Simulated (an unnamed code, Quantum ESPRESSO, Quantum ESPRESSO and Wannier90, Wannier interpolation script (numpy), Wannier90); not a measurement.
# Spin Hall response of 2H PtSe2 monolayer

How well does 2H PtSe2 monolayer turn a charge current into a spin current?

Calculated with Quantum ESPRESSO and Wannier90; PBE, plane waves, spinors with spin–orbit coupling; Wannier interpolation.

### Step 1. The structure

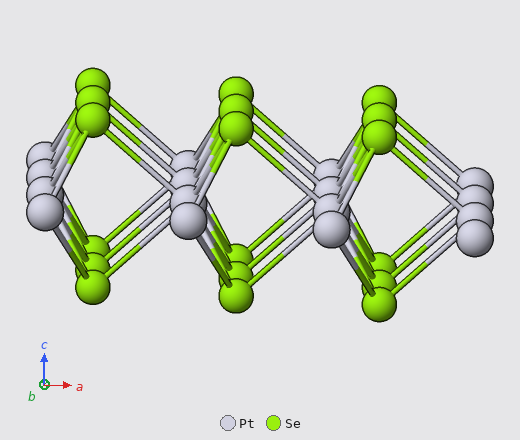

The starting structure, seen nearly edge on (platinum light grey, selenium green). 3×3×1 cells are drawn. Bonds to atoms that aren't drawn are left out. Some periodic images of atoms are drawn too.

The cell holds 3 atoms: 1 Pt and 2 Se. Cell: a = 3.261 Å, b = 3.261 Å, c = 16.320 Å, α = 90.0°, β = 90.0°, γ = 120.0°. own sheet built from covalent radii, 13 A of vacuum; start for a relaxation. Vacuum lies along c.

 

### Step 2. Coarse relaxation

The built sheet is only a guess, so atoms and in-plane cell are relaxed first, cheaply: no spin–orbit coupling and a coarse mesh. The height of the cell is held.

Input file input.yaml:

```yaml
crystal:
  lattice:
    - [3.26144, 0.0, 0.0]
    - [-1.63072, 2.82449, 0.0]
    - [0.0, 0.0, 16.32]
  atoms:
    - { symbol: Pt, position: [0.0, 0.0, 0.5] }
    - { symbol: Se, position: [0.33333333, 0.66666667, 0.60158297] }
    - { symbol: Se, position: [0.33333333, 0.66666667, 0.39841703] }
kpoints:
  mp_grid: { grid: [6, 6, 1] }
scf:
  occupations: { method: fermi_dirac, width: 0.05 }
  max_iter: 100
hamiltonian:
  xc: pbe
relax:
  adjacent_minimum: "off"
  f_tol: 0.05
  max_steps: 40
  cell: { fix: [c, alpha, beta] }
```

On the command line:

```
dft run input.yaml --threads 4 --pin off --max-ram 10240MiB --backend cpu --events-out ev --progress --plain --runs-dir out
```

Numbers of over 12 decimals in the logs are rounded to 6 here.

Output:

```text
Engine: dft, x86_64-unknown-linux-gnu
Pseudopotentials: kind: paw
Pseudopotential: Pt, paw, valence charge 18, recommended cutoff 420 eV (normal), Pt.paw
Pseudopotential: Se, paw, valence charge 16, recommended cutoff 420 eV (normal), Se.paw
Functional definition: PBE
  parameter kappa = 0.804
  parameter beta = 0.066725
  exchange = pbe_x(kappa = kappa, mu = beta*pi^2/3)
[...]
F+E_penalty+E_count = -23461.01128486 eV   max|allowed force component| = 4.505e-3 eV/Å   (the final SCF, on the basis selected at the relaxed cell)
  cell:  # Å, volume = 185.2839 Å³
    - [3.620708, 0.0, 0]
    - [-1.810354, 3.135625, 0]
    - [0, 0, 16.32]
  atoms:
    - { symbol: Pt, position: [3.7007434429898756e-17, 3.2895496857430816e-17, 0.5] }
    - { symbol: Se, position: [0.333333, 0.666667, 0.591040] }
    - { symbol: Se, position: [0.333333, 0.666667, 0.408960] }
[key lines of the parts left out:]
SCF converged after 7 iterations
Free energy (F): -23461.011285 eV
Fermi energy:    1.051066 eV
P = ⅓ Tr σ = 0.0221 GPa (0.221 kbar)
```

Run time: 4.2 s. Hardware: 4 threads of Intel Xeon Platinum 8488C (Sapphire Rapids), shared host; peak memory 0.54 GiB.

Relaxation path:

```
step  energy less that of the first step (eV)  largest force component (eV/Å)  pressure (GPa)  volume (Å³)
   1                                   0.0000                          0.7826            5.07       150.34
   2                                  -0.3244                          0.5724            0.10       165.65
   3                                  -0.4897                          0.1607           -0.13       181.41
   4                                  -0.4948                          0.0126            0.00       184.64
  5*                                  -0.5021                          0.0111            0.08       184.64
   6                                  -0.5022                          0.0045            0.02       185.28
  7*                                  -0.5023                          0.0045            0.02       185.28
```

Relaxation steps marked * repeat the geometry before them on a plane-wave basis chosen anew for their cell, so energy and pressure can jump there.

Forces are held to the 12 operations that the run works with; a distortion that breaks them can't arise in this run.

```
cell as run  before  after   change
      a (Å)   3.261  3.621  +11.0 %
      b (Å)   3.261  3.621  +11.0 %
```

The atoms that moved most (Å, along periodic axes as changes of fractional coordinates times the final cell, across vacuum about the mean position):

```csv
atom,dx,dy,dz,length
Se2,0.000,0.000,-0.172,0.172
Se3,0.000,0.000,0.172,0.172
```

Final coordinates:

```xyz
3
Lattice="3.6207 0.0000 0.0000 -1.8104 3.1356 0.0000 0.0000 0.0000 16.3200" Properties=species:S:1:pos:R:3
Pt    0.0000    0.0000    8.1600
Se    0.0000    2.0904    9.6458
Se    0.0000    2.0904    6.6742
```

### Step 3. Relaxation

A finer mesh and a tighter force limit finish the relaxation; a new start also renews the basis for the changed cell.

Input file input.yaml:

```yaml
crystal:
  lattice:
    - [3.6207080262, 0.0, 0.0]
    - [-1.8103540131, 3.1356251304, 0.0]
    - [0.0, 0.0, 16.32]
  atoms:
    - { symbol: Pt, position: [0.0, 0.0, 0.5] }
    - { symbol: Se, position: [0.3333333333, 0.6666666667, 0.5910400283] }
    - { symbol: Se, position: [0.3333333333, 0.6666666667, 0.4089599717] }
kpoints:
  mp_grid: { grid: [8, 8, 1] }
scf:
  occupations: { method: fermi_dirac, width: 0.05 }
  max_iter: 100
hamiltonian:
  xc: pbe
relax:
  adjacent_minimum: "off"
  f_tol: 0.01
  max_steps: 60
  cell: { fix: [c, alpha, beta] }
```

Output:

```text
[...]
Crystal: 3 atoms, lattice volume = 185.284 Å³
Basis set: ecut = 420 eV, 3583 PW (Γ), exchange–correlation on 50×50×240 points (8 copies of the dense FFT grid, shifted against one another)
Bands: 30, of which v1, the nominal top of the filled ones, is band 25 counted from 1 (24 counted from 0)
Symmetry: 12 space group operations
[...]
k-points: 10 of 64 (time reversal used)
[...]
P = ⅓ Tr σ = -0.0148 GPa (-0.148 kbar)
--- Relaxed structure (3 steps of the walk, 3 accepted, 1 SCFs on fresh bases) ---
[...]
cell:  # Å, volume = 188.5066 Å³
    - [3.652060, 1.7403799220720933e-18, 0]
    - [-1.826030, 3.162777, 0]
    - [0, 0, 16.32]
  atoms:
    - { symbol: Pt, position: [0, -2.878355989888598e-17, 0.5] }
    - { symbol: Se, position: [0.333333, 0.666667, 0.589530] }
    - { symbol: Se, position: [0.333333, 0.666667, 0.410470] }
[key lines of the parts left out:]
SCF converged after 7 iterations
Free energy (F): -23460.996321 eV
Fermi energy:    1.116749 eV
```

Wall time 3.3 s (4 threads); peak memory 0.55 GiB.

Relaxation path:

```
step  energy less that of the first step (eV)  largest force component (eV/Å)  pressure (GPa)  volume (Å³)
   1                                   0.0000                          0.0698            0.06       185.28
   2                                  -0.0030                          0.0298            0.11       187.72
   3                                  -0.0032                          0.0053           -0.01       188.51
  4*                                  -0.0034                          0.0053           -0.01       188.51
```

Relaxation steps marked * repeat the geometry before them on a plane-wave basis chosen anew for their cell, so energy and pressure can jump there.

The run keeps the 12 symmetry operations that it works with, so distortions that break them were not tested.

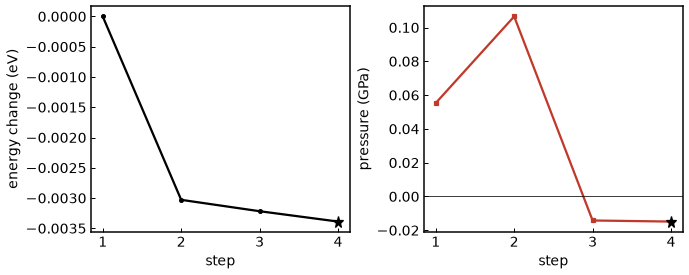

Energy and pressure along the relaxation. Stars mark steps on a basis chosen anew.

```
cell as run  before  after  change
      a (Å)   3.621  3.652  +0.9 %
      b (Å)   3.621  3.652  +0.9 %
```

The atoms that moved most (Å, along periodic axes as changes of fractional coordinates times the final cell, across vacuum about the mean position):

```
atom     dx     dy      dz  length
 Se2  0.000  0.000  -0.025   0.025
 Se3  0.000  0.000   0.025   0.025
```

The relaxed structure:

```cif
data_structure
_symmetry_space_group_name_H-M 'P 1'
_symmetry_Int_Tables_number 1
_cell_length_a 3.6521
_cell_length_b 3.6521
_cell_length_c 16.3200
_cell_angle_alpha 90.000
_cell_angle_beta 90.000
_cell_angle_gamma 120.000
_cell_volume 188.51
loop_
_atom_site_label
_atom_site_type_symbol
_atom_site_fract_x
_atom_site_fract_y
_atom_site_fract_z
_atom_site_occupancy
Pt1 Pt 0.00000 0.00000 0.50000 1
Se2 Se 0.33333 0.66667 0.58953 1
Se3 Se 0.33333 0.66667 0.41047 1
```

The relaxations use PAW potentials, the runs below norm-conserving ones.

### Step 4. SCF on spinors

A spin Hall current needs spin–orbit coupling here, so the states are spinors from the start. The run fixes the density and the energy scale for the windows of the Wannier step.

Input file scf.in:

```
&control
  calculation = 'scf', prefix = 'w', outdir = './tmp', pseudo_dir = './pseudo'
/
&system
  ibrav = 0, nat = 3, ntyp = 2
  ecutwfc = 73
  occupations = 'smearing', smearing = 'mp', degauss = 0.009996
  nbnd = 59
  noncolin = .true., lspinorb = .true.
/
&electrons
  conv_thr = 1e-09, mixing_beta = 0.4, mixing_mode = 'plain', electron_maxstep = 100
/
CELL_PARAMETERS angstrom
 3.65205992 0.00000000 -0.00000000
 -1.82602996 3.16277667 -0.00000000
 -0.00000000 -0.00000000 16.32000000
ATOMIC_SPECIES
 Pt 1.0 Pt.upf
 Se 1.0 Se.upf
ATOMIC_POSITIONS crystal
 Pt -0.00000000 -0.00000000 0.50000000
 Se 0.33333333 0.66666667 0.58952969
 Se 0.33333333 0.66666667 0.41047031
K_POINTS automatic
 5 5 1 0 0 0
```

On the command line:

```
OMP_NUM_THREADS=1 mpirun -n 4 pw.x -nk 4 -in scf.in > scf.out
```

Output:

```text
[excerpt: banner, timings and solver notes left out]
Program PWSCF v.7.5 starts
     bravais-lattice index     =            0
     lattice parameter (alat)  =       6.9014  a.u.
     unit-cell volume          =    1272.1056 (a.u.)^3
     number of atoms/cell      =            3
     number of atomic types    =            2
     number of electrons       =        50.00
     number of Kohn-Sham states=           59
     kinetic-energy cutoff     =      73.0000  Ry
     charge density cutoff     =     292.0000  Ry
     scf convergence threshold =      1.0E-09
     mixing beta               =       0.4000
     number of iterations used =            8  plain     mixing
     Exchange-correlation= PBE
                           (   1   4   3   4   0   0   0)
     Non magnetic calculation with spin-orbit
     celldm(1)=   6.901393  celldm(2)=   0.000000  celldm(3)=   0.000000
     celldm(4)=   0.000000  celldm(5)=   0.000000  celldm(6)=   0.000000
     crystal axes: (cart. coord. in units of alat)
               a(1) = (   1.000000   0.000000  -0.000000 )
               a(2) = (  -0.500000   0.866025  -0.000000 )
               a(3) = (  -0.000000  -0.000000   4.468711 )
     reciprocal axes: (cart. coord. in units 2 pi/alat)
               b(1) = (  1.000000  0.577350  0.000000 )
               b(2) = (  0.000000  1.154701  0.000000 )
               b(3) = (  0.000000  0.000000  0.223778 )
     PseudoPot. # 1 for Pt read from file:
     ./pseudo/Pt.upf
     Pseudo is Norm-conserving + core correction, Zval = 18.0
     Generated using ONCVPSP code by D. R. Hamann
     PseudoPot. # 2 for Se read from file:
     ./pseudo/Se.upf
     Pseudo is Norm-conserving + core correction, Zval = 16.0
     Generated using ONCVPSP code by D. R. Hamann
     atomic species   valence    mass     pseudopotential
     Pt               18.00     1.00000     Pt( 1.00)
     Se               16.00     1.00000     Se( 1.00)
     12 Sym. Ops. (no inversion) found
   Cartesian axes
     site n.     atom                  positions (alat units)
         1        Pt     tau(   1) = (   0.0000000  -0.0000000   2.2343555  )
         2        Se     tau(   2) = (  -0.0000000   0.5773503   2.6344378  )
         3        Se     tau(   3) = (  -0.0000000   0.5773503   1.8342732  )
     number of k points=     5  Methfessel-Paxton smearing, width (Ry)=  0.0100
                       cart. coord. in units 2pi/alat
        k(    1) = (   0.0000000   0.0000000   0.0000000), wk =   0.0400000
[... cut ...]
    -5.3035  -5.3035  -4.1972  -4.1972  -3.8878  -3.8878  -3.7617  -3.7617
    -2.6614  -2.6614  -1.9813  -1.9813  -1.2210  -1.2210  -0.4790  -0.4790
     0.0087   0.0087   2.0264   2.0264   2.5104   2.5105   4.5826   4.5826
     6.7622   6.7623   7.4650
          k = 0.2000 0.3464 0.0000 ( 13403 PWs)   bands (ev):
   -97.5849 -97.5849 -62.8775 -62.8774 -48.0604 -48.0512 -47.9501 -47.9360
   -47.9196 -47.9145 -47.9143 -47.9089 -47.8951 -47.8898 -47.8164 -47.7968
   -47.0290 -47.0286 -47.0284 -47.0266 -47.0184 -47.0181 -47.0166 -47.0156
   -47.0147 -47.0137 -47.0097 -47.0070 -13.0460 -13.0120 -11.8404 -11.8318
    -4.9684  -4.9469  -4.4020  -4.2429  -4.0527  -3.9804  -3.5365  -3.3455
    -2.8387  -2.7761  -2.4594  -2.0338  -1.0267  -0.9211  -0.5102  -0.4500
     0.2900   0.5831   1.2730   1.4051   2.3816   2.5179   5.7134   5.7796
     6.8151   6.8338   7.3103
          k = 0.2000 0.5774 0.0000 ( 13376 PWs)   bands (ev):
   -97.5849 -97.5849 -62.8780 -62.8778 -48.0662 -48.0519 -47.9501 -47.9231
   -47.9199 -47.9195 -47.9121 -47.9093 -47.8937 -47.8884 -47.8299 -47.7963
   -47.0289 -47.0286 -47.0279 -47.0261 -47.0191 -47.0186 -47.0171 -47.0152
   -47.0142 -47.0134 -47.0099 -47.0060 -12.7187 -12.6564 -11.7019 -11.6871
    -5.1268  -5.0702  -4.7976  -4.6451  -4.0209  -3.8304  -3.1839  -3.0639
    -2.8241  -2.7162  -2.4607  -2.0917  -1.8042  -1.5649  -1.3973  -1.1936
    -0.1347   0.5363   1.8128   1.8638   2.3906   2.4317   5.0543   5.1803
     6.9245   7.2542   8.3221
     the Fermi energy is     1.2242 ev
!    total energy              =    -746.46578764 Ry
     estimated scf accuracy    <          1.4E-10 Ry
     smearing contrib. (-TS)   =      -0.00031797 Ry
     internal energy E=F+TS    =    -746.46546967 Ry
     The total energy is F=E-TS. E is the sum of the following terms:
     one-electron contribution =   -2450.04611361 Ry
     hartree contribution      =    1218.84255245 Ry
     xc contribution           =    -144.36759819 Ry
     ewald contribution        =     629.10568968 Ry
     convergence has been achieved in  11 iterations
     XML data file, charge density, pseudopotentials, collected wavefunctions
     Called by init_run:
     Called by electrons:
     Called by c_bands:
     Called by *egterg:
     Called by h_psi:
     General routines
     Parallel routines
=------------------------------------------------------------------------------=
   JOB DONE.
=------------------------------------------------------------------------------=
=------------------------------------------------------------------------------=
   JOB DONE.
=------------------------------------------------------------------------------=
```

Numbers from this step:

```yaml
fermi_energy: 1.224 eV
```

The run, held to time reversal, converged; its Fermi energy lies at 1.22 eV on this program's zero.

### Step 5. States along a path

A path that lies mostly off the mesh serves as the test of the interpolation.

Input file bands.in:

```
&control
  calculation = 'bands', prefix = 'w', outdir = './tmp', pseudo_dir = './pseudo', verbosity = 'low'
/
&system
  ibrav = 0, nat = 3, ntyp = 2
  ecutwfc = 73
  occupations = 'smearing', smearing = 'mp', degauss = 0.009996
  nbnd = 59
  noncolin = .true., lspinorb = .true.
/
&electrons
  conv_thr = 1e-09, mixing_beta = 0.4, mixing_mode = 'plain', electron_maxstep = 100, diago_full_acc = .true.
/
CELL_PARAMETERS angstrom
 3.65205992 0.00000000 -0.00000000
 -1.82602996 3.16277667 -0.00000000
 -0.00000000 -0.00000000 16.32000000
ATOMIC_SPECIES
 Pt 1.0 Pt.upf
 Se 1.0 Se.upf
ATOMIC_POSITIONS crystal
 Pt -0.00000000 -0.00000000 0.50000000
 Se 0.33333333 0.66666667 0.58952969
 Se 0.33333333 0.66666667 0.41047031
K_POINTS crystal_b
4
 0.00000000 0.00000000 0.00000000 10
 0.50000000 -0.00000000 -0.00000000 10
 0.33333333 0.33333333 -0.00000000 10
 0.00000000 0.00000000 0.00000000 10
```

On the command line:

```
OMP_NUM_THREADS=1 mpirun -n 4 pw.x -nk 4 -in bands.in > bands.out
```

Output:

```text
[excerpt: banner, timings and solver notes left out]
[banner, memory and clock lines left out]
     bravais-lattice index     =            0
     lattice parameter (alat)  =       6.9014  a.u.
     unit-cell volume          =    1272.1056 (a.u.)^3
     number of atoms/cell      =            3
     number of atomic types    =            2
     number of electrons       =        50.00
     number of Kohn-Sham states=           59
     kinetic-energy cutoff     =      73.0000  Ry
     charge density cutoff     =     292.0000  Ry
     Exchange-correlation= PBE
[...]
-47.9212 -47.9212 -47.9087 -47.9087 -47.8918 -47.8918 -47.7927 -47.7927
   -47.0297 -47.0297 -47.0275 -47.0275 -47.0175 -47.0175 -47.0150 -47.0150
   -47.0123 -47.0123 -47.0103 -47.0103 -13.8418 -13.8418 -12.1871 -12.1871
    -5.1291  -5.1291  -4.1752  -4.1752  -3.5042  -3.5042  -3.4415  -3.4415
    -2.7689  -2.7689  -1.1895  -1.1895  -0.2493  -0.2493   1.5566   1.5566
     1.7982   1.7982   2.0108   2.0108   2.1030   2.1030   3.7395   3.7395
     5.4461   5.4461   5.6938
     XML data file, pseudopotentials, collected wavefunctions
```

### Step 6. States on the Wannier mesh

This interface needs every point of a uniform mesh, without symmetry, and many empty states for the outer window.

Input file nscf.in:

```
&control
  calculation = 'nscf', prefix = 'w', outdir = './tmp', pseudo_dir = './pseudo', verbosity = 'low'
/
&system
  ibrav = 0, nat = 3, ntyp = 2
  ecutwfc = 73
  occupations = 'smearing', smearing = 'mp', degauss = 0.009996
  nbnd = 122
  noncolin = .true., lspinorb = .true.
  nosym = .true., noinv = .true.
/
&electrons
  conv_thr = 1e-09, mixing_beta = 0.4, mixing_mode = 'plain', electron_maxstep = 100, diago_full_acc = .true.
/
CELL_PARAMETERS angstrom
 3.65205992 0.00000000 -0.00000000
 -1.82602996 3.16277667 -0.00000000
 -0.00000000 -0.00000000 16.32000000
ATOMIC_SPECIES
 Pt 1.0 Pt.upf
 Se 1.0 Se.upf
ATOMIC_POSITIONS crystal
 Pt -0.00000000 -0.00000000 0.50000000
 Se 0.33333333 0.66666667 0.58952969
 Se 0.33333333 0.66666667 0.41047031
K_POINTS crystal
16
 0.0000000000 0.0000000000 0.0000000000 0.06250000
 0.0000000000 0.2500000000 0.0000000000 0.06250000
 0.0000000000 0.5000000000 0.0000000000 0.06250000
 ... (the rest of the uniform mesh)
```

On the command line:

```
OMP_NUM_THREADS=1 mpirun -n 4 pw.x -nk 4 -in nscf.in > nscf.out
```

Output:

```text
[excerpt: banner, timings and solver notes left out]
[banner, memory and clock lines left out]
     bravais-lattice index     =            0
     lattice parameter (alat)  =       6.9014  a.u.
     unit-cell volume          =    1272.1056 (a.u.)^3
     number of atoms/cell      =            3
     number of atomic types    =            2
     number of electrons       =        50.00
     number of Kohn-Sham states=          122
     kinetic-energy cutoff     =      73.0000  Ry
     charge density cutoff     =     292.0000  Ry
[...]
13.8612  13.8743  13.9797  13.9807  14.9206  15.1036  15.4616  15.4628
    16.2920  16.4762  16.8113  16.8887  16.9709  16.9939  17.2789  17.3545
    17.5435  17.5460  18.1502  18.2581  18.2689  18.2897  18.6321  18.6336
    19.2065  19.2308  19.6970  19.7399  20.4790  20.4947  20.6069  20.6202
    20.9350  20.9458
     the Fermi energy is     1.2535 ev
     (compare with:     1.2242 eV, computed in scf)
     XML data file, pseudopotentials, collected wavefunctions
```

### Step 7. The interface to Wannier90

Overlaps between neighbouring points give spreads and the position operator; the spin matrices serve the spin current.

Input file pw2wan.in:

```
&inputpp
  outdir = './tmp', prefix = 'w', seedname = 'w'
  write_mmn = .true., write_amn = .true., write_spn = .true., spn_formatted = .true.
/
```

On the command line:

```
OMP_NUM_THREADS=1 mpirun -n 4 pw2wannier90.x -in pw2wan.in > pw2wannier90.out
```

Output:

```text
[excerpt: banner, timings and solver notes left out]
[banner, memory and clock lines left out]
     Reading nscf_save data
     ./tmp/w.save/
     IMPORTANT: XC functional enforced from input :
     Exchange-correlation= PBE
                           (   1   4   3   4   0   0   0)
     Any further DFT definition will be discarded
     Please, verify this is what you really want
     Reading collected, re-writing distributed wavefunctions
      Spin CASE ( non-collinear )
  Wannier mode is: standalone
  -----------------
  *** Reading nnkp
  -----------------
[...]
0.000000   -0.000000    2.234355  2  1  1    1.000000
[... cut ...]
  *** Compute  A projections
  Number of local k points =       16
  AMN calculated
  ---------------
  *** Compute  M
  ---------------
  Number of local k points =       16
  MMN calculated
  ------------------
  *** Compute  Spin
  ------------------
  Number of local k points =       16
  SPIN calculated
  *** Orbital terms are not computed
  *** SHC terms are not computed
  ----------------
  *** Write bands
  ----------------
  *** Plot info is not printed
  *** Parity info is not printed
  ------------
  *** Stop pp
  ------------
     Internal routines:
     Internal routines:
```

(Part 1 of 2 ends here.)

[Logs and program files are shortened in this print: banners, set-up blocks, solver, clock and traceback lines can be left out without a mark of their own.]

[Logs are printed without paths, hosts, clocks, repeated set-up lines and the standing remarks that a program may print on its own settings, such as how far it seeks lower states.]

[Hosts, paths, dates, database ids (printed as entryN), source tags and the programs' standing remarks are cut or masked in the printed files.]

[Where a cell is said to come from a database of computed structures, the database is the Materials Project.]

[Lattice constants of own cells that a recipe calls measured were typed without a cited source.]
